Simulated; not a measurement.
C4H6Zn (SMILES C=C/C=[CH]/[ZnH])

Input file:

```
crystal:
  periodic: [false, false, false]
  atoms:
    - {symbol: C, position_ang: [-2.351965, -1.387646, 0.919633]}
    - {symbol: C, position_ang: [-1.082834, -1.017592, 0.681270]}
    - {symbol: C, position_ang: [-0.692023, 0.249236, 0.071168]}
    - {symbol: C, position_ang: [0.582836, 0.629750, -0.172014]}
    - {symbol: Zn, position_ang: [1.086225, 2.314562, -0.982967]}
    - {symbol: H, position_ang: [-3.191604, -0.734877, 0.659318]}
    - {symbol: H, position_ang: [-2.593981, -2.348722, 1.379792]}
    - {symbol: H, position_ang: [-0.263134, -1.694208, 0.953715]}
    - {symbol: H, position_ang: [-1.531950, 0.908571, -0.192346]}
    - {symbol: H, position_ang: [1.356242, -0.095886, 0.126093]}
    - {symbol: H, position_ang: [1.478396, 3.660822, -1.630440]}
basis:
  gaussian: {orbitals: def2-TZVPD}
hamiltonian: {xc: {name: PBE0}}
output: {forces: true, orbitals: {seedname: orbitals}}
```

Run with:

```sh
dft run input.yaml --threads 2 --pin off --max-ram 4350MiB --events-out events.jsonl --progress --plain --runs-dir runs
```

Geometry: B3LYP-D3(BJ)/def2-SVP.

Level of theory: isolated molecule in a Gaussian basis; Kohn-Sham density functional theory, functional PBE0.

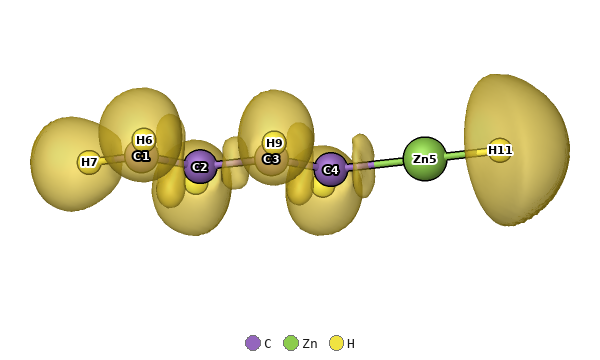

Figure 1. Isosurface of the ELF at 0.85 (yellow), seen from one side. Core shells and regions of very low density are left out.

Q: Describe the localisation domains.

A: At this value the surface marks out three regions between bonded C–C atoms (shared pairs), six regions around hydrogen nuclei and one lobe of the valence shell of C pointing towards Zn (polar bonds).


C–C (1.34 Å): the ELF peaks at about 0.95 between the atoms (a multiple bond). C–Zn (1.94 Å): the ELF peaks at about 0.95 in the valence shell of C, 0.7 Å from its nucleus, and is about 0.45 at the midpoint.

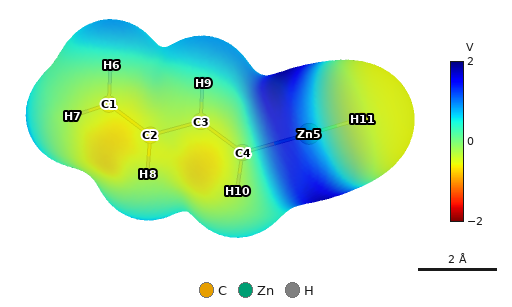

Figure 2. The molecular electrostatic potential painted on the density surface at 0.002 e/bohr³, seen at a tilt; the colour scale runs from red (negative) to blue (positive).

Q: Where is the surface potential most negative and most positive?

A: The most negative region (about −0.7 V) lies over the π face of C1, C2, C3 and C4, the most positive (about +1.8 V) over Zn5.

Q: How polar is the molecule by this calculation?

A: Its dipole moment is 0.48 D.

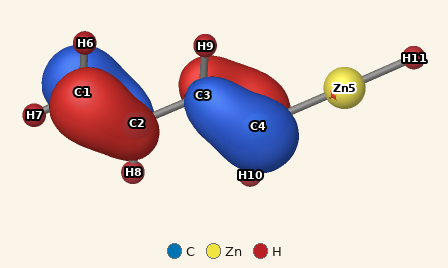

Figure 3. One frontier orbital at ±0.15 Å⁻³ᐟ² (blue and red are the two phases), seen at a tilt.

Q: Which orbital is it: HOMO or LUMO?

A: The HOMO, at −6.72 eV. By Hirshfeld shares it lies mainly on C4 (about 30 %), C1 (about 25 %), C3 (about 15 %) and C2 (about 15 %); it changes sign across the molecular plane (π type); π-bonding across C1–C2 and C3–C4; π-antibonding (a node) across C2–C3.

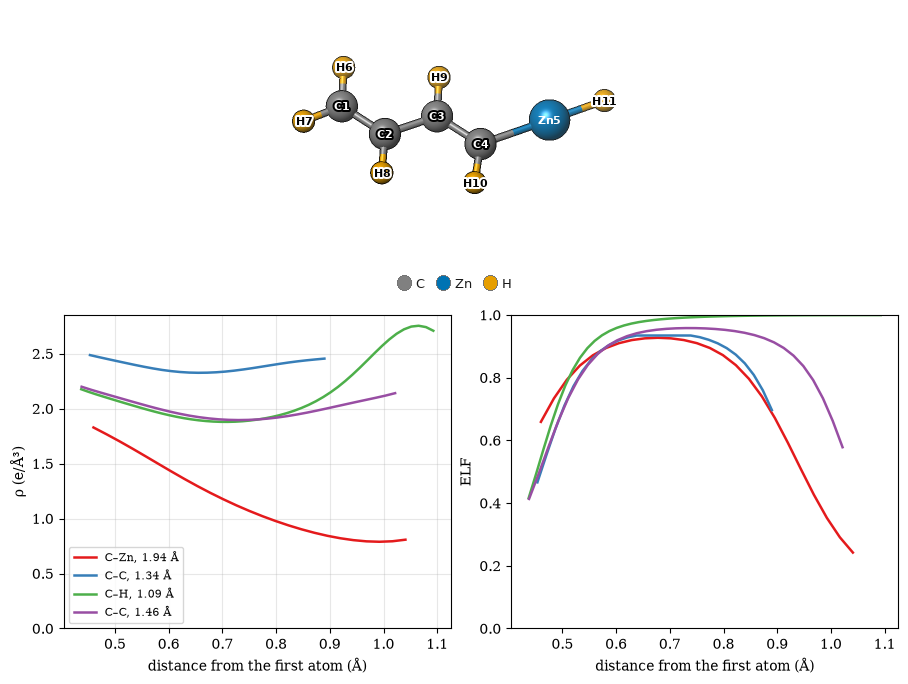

Figure 4. Electron density and electron localisation function along straight lines between neighbouring atoms. The curves leave out the atomic cores. The structure is drawn too.

Q: Compare the contacts.

A: C–Zn (1.94 Å): ρ at the midpoint is about 0.79 e/Å³; the ELF peaks at about 0.95 in the valence shell of C, 0.7 Å from its nucleus, and is about 0.45 at the midpoint.
C–C (1.34 Å): ρ at the midpoint is about 2.3 e/Å³; the ELF peaks at about 0.95 between the atoms; a short, multiple covalent bond.
C–H (1.09 Å): ρ is about 2 e/Å³ halfway; the ELF climbs to about 1 towards the hydrogen, as it does in any bond to H (a covalent bond by its length).
C–C (1.46 Å): ρ at the midpoint is about 1.9 e/Å³; the ELF peaks at about 0.95 between the atoms, as expected for a covalent bond.

Time and hardware: the run behind this (11 atoms in its input) took 29 s of wall time on 2 threads of AMD EPYC (Zen 3). The host was shared, so the time is rough. The program was a development build.
